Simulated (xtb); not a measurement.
# C2HBr2O+ (SMILES [O+]#CC(Br)Br): GFN0-xTB

What is the energy change on altering one bond length of C2HBr2O+ at GFN0-xTB? 

Program for the calculation: xtb 6.7.1.

2 further runs of the same task are left out: 2 set aside as unsound or not needed.

### 1 Starting point

C2HBr2O+ has 6 atoms, charge +1, and is taken as a singlet. As SMILES, `[O+]#CC(Br)Br`. Geometry: relaxed at GFN2-xTB.

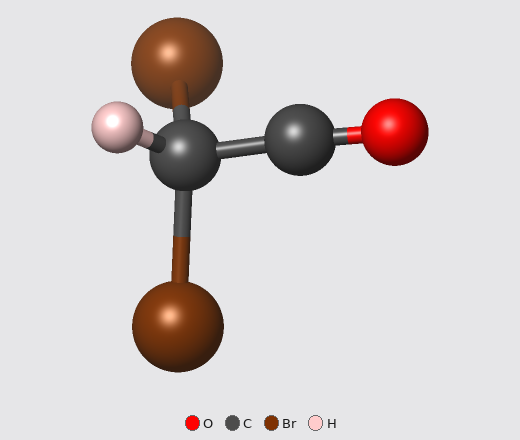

The structure, seen from a chosen angle (oxygen red, carbon dark grey, bromine brown, hydrogen pink).

### 2 Energy and forces at GFN0-xTB

detailed.inp

```
$chrg 1
$spin 0
$end
```

struc.xyz

```xyz
6
C2HBr2O
O      1.19304000    -1.64085000     0.45252000
C      0.55492000    -0.72867000     0.36908000
C     -0.24738000     0.38385000     0.10822000
Br    -1.84975000    -0.46590000    -0.74182000
Br     0.91074000     1.43720000    -1.13846000
H     -0.56157000     1.01436000     0.95046000
```

Command:

```
$ xtb struc.xyz --grad --gfn 0 --input detailed.inp > run.log
```

The log of the run:

```text
* xtb version 6.7.1
[...]
          :  # basis functions                  34          :
[...]
          :  # electrons                        28          :
[...]
 Zeroth order Hamiltonian       ...        0 min,  0.000 sec ( 16.125%)
[...]
         ::                     SUMMARY                     ::
         :::::::::::::::::::::::::::::::::::::::::::::::::::::
         :: total energy             -13.536377508361 Eh    ::
         :: gradient norm              0.095276683225 Eh/a0 ::
         :: HOMO-LUMO gap              3.565896014918 eV    ::
         ::.................................................::
         :: H0 energy                -15.097640411864 Eh    ::
         :: repulsion energy           0.120417614460 Eh    ::
         :: electrostat energy         1.453258299506 Eh    ::
         :: -> Gsolv                   0.000000000000 Eh    ::
         ::    -> Gsasa                0.000000000000 Eh    ::
         ::    -> Gshift               0.000000000000 Eh    ::
         :: dispersion energy         -0.001717231114 Eh    ::
         :: short-range corr.         -0.010695779349 Eh    ::
         :: add. restraining           0.000000000000 Eh    ::
         :: total charge               1.000000000000 e     ::
         :::::::::::::::::::::::::::::::::::::::::::::::::::::
[...]
        14        2.0000           -0.4217628             -11.4768 (HOMO)
        15                         -0.2907186              -7.9109 (LUMO)
[...]
     #   Z          covCN         q      C6AA      α(0)
     1   8 O        0.856    -0.079    16.159     5.394
     2   6 C        2.342     0.483    20.647     7.371
     3   6 C        3.720     0.249    18.888     6.280
     4  35 Br       1.280     0.053   179.272    21.603
     5  35 Br       1.279     0.053   179.274    21.603
     6   1 H        0.924     0.242     0.907     1.490
[...]
     #   Z sym  total        # sym  WBO       # sym  WBO       # sym  WBO
 ---------------------------------------------------------------------------
     1   8 O    2.850 --     2 C    2.649
     2   6 C    3.838 --     1 O    2.649     3 C    1.077
     3   6 C    3.927 --     2 C    1.077     6 H    0.940     5 Br   0.934
                             4 Br   0.933
     4  35 Br   1.152 --     3 C    0.933
     5  35 Br   1.153 --     3 C    0.934
     6   1 H    0.990 --     3 C    0.940
 ---------------------------------------------------------------------------
[...]
          | TOTAL ENERGY              -13.536377508361 Eh   |
          | GRADIENT NORM               0.095276683225 Eh/α |
          | HOMO-LUMO GAP               3.565896014918 eV   |
           -------------------------------------------------
[...]
```

Standard error:

```text
normal termination of xtb
```

It took 0.034 s on 1 thread of Intel Xeon Platinum 8375C at 2.90GHz (Ice Lake), shared host.

### 3 The distorted shape at the same level

.CHRG

```
1
```

.UHF

```
0
```

start.xyz

```xyz
6

O      1.70352    -2.37057     0.51927
C      0.55492    -0.72867     0.36908
C     -0.24738     0.38385     0.10822
Br    -1.84975    -0.46590    -0.74182
Br     0.91074     1.43720    -1.13846
H     -0.56157     1.01436     0.95046
```

Command:

```
$ xtb --grad --gfn 0 -- start.xyz | tee start.out
```

The log of the run, shortened:

```text
* xtb version 6.7.1
[...]
          :  # basis functions                  34          :
[...]
          :  # electrons                        28          :
[...]
 Zeroth order Hamiltonian       ...        0 min,  0.000 sec ( 11.486%)
[...]
         ::                     SUMMARY                     ::
         :::::::::::::::::::::::::::::::::::::::::::::::::::::
         :: total energy             -13.255801392429 Eh    ::
         :: gradient norm              0.092343009303 Eh/a0 ::
         :: HOMO-LUMO gap              1.338194161508 eV    ::
         ::.................................................::
         :: H0 energy                -14.768936299606 Eh    ::
         :: repulsion energy           0.054351841010 Eh    ::
         :: electrostat energy         1.460455114423 Eh    ::
         :: -> Gsolv                   0.000000000000 Eh    ::
         ::    -> Gsasa                0.000000000000 Eh    ::
         ::    -> Gshift               0.000000000000 Eh    ::
         :: dispersion energy         -0.001672046993 Eh    ::
         :: short-range corr.         -0.000000001263 Eh    ::
         :: add. restraining           0.000000000000 Eh    ::
         :: total charge               1.000000000000 e     ::
         :::::::::::::::::::::::::::::::::::::::::::::::::::::
[...]
        14        2.0000           -0.4219959             -11.4831 (HOMO)
        15                         -0.3728182             -10.1449 (LUMO)
[...]
     #   Z sym  total        # sym  WBO       # sym  WBO       # sym  WBO
 ---------------------------------------------------------------------------
     1   8 O    1.165 --     2 C    0.957     3 C    0.102
     2   6 C    2.805 --     3 C    1.183     1 O    0.957     4 Br   0.313
                             5 Br   0.312
     3   6 C    3.891 --     2 C    1.183     6 H    0.904     5 Br   0.852
                             4 Br   0.850     1 O    0.102
     4  35 Br   1.300 --     3 C    0.850     2 C    0.313
     5  35 Br   1.301 --     3 C    0.852     2 C    0.312
     6   1 H    0.989 --     3 C    0.904
 ---------------------------------------------------------------------------
[...]
          | TOTAL ENERGY              -13.255801392429 Eh   |
          | GRADIENT NORM               0.092343009303 Eh/α |
          | HOMO-LUMO GAP               1.338194161508 eV   |
           -------------------------------------------------
[...]
```

Standard error:

```text
normal termination of xtb
```

Run time: 0.03 s. Hardware: 1 thread of Intel Xeon Platinum 8375C at 2.90GHz (Ice Lake), shared host.

### 4 Results

Level: GFN0-xTB.

```
                                                         quantity         value
                                        first shape: total energy  -13.53638 Eh
                                         first shape: HOMO energy     -11.48 eV
                                         first shape: LUMO energy      -7.91 eV
                                       first shape: HOMO–LUMO gap       3.57 eV
                                   first shape: dispersion energy  -4.51 kJ/mol
                            first shape: largest force on an atom    3.866 eV/Å
                      first shape: mean polarisability (D4 model)    63.7 bohr³
                                    distorted shape: total energy  -13.25580 Eh
                                     distorted shape: HOMO energy     -11.48 eV
                                     distorted shape: LUMO energy     -10.14 eV
                                   distorted shape: HOMO–LUMO gap       1.34 eV
                               distorted shape: dispersion energy  -4.39 kJ/mol
                        distorted shape: largest force on an atom    3.812 eV/Å
                  distorted shape: mean polarisability (D4 model)    64.1 bohr³
energy change with the O1–C2 bond stretched from 1.116 to 2.009 Å      7.635 eV
```

In words: With the O1–C2 bond stretched from 1.116 to 2.009 Å the energy rises by 7.63 eV (737 kJ/mol). The first shape isn't relaxed at this level, so the change isn't measured from a minimum. The largest force (first shape) is 3.87 eV/Å: the shape isn't a stationary point for this species at this level.
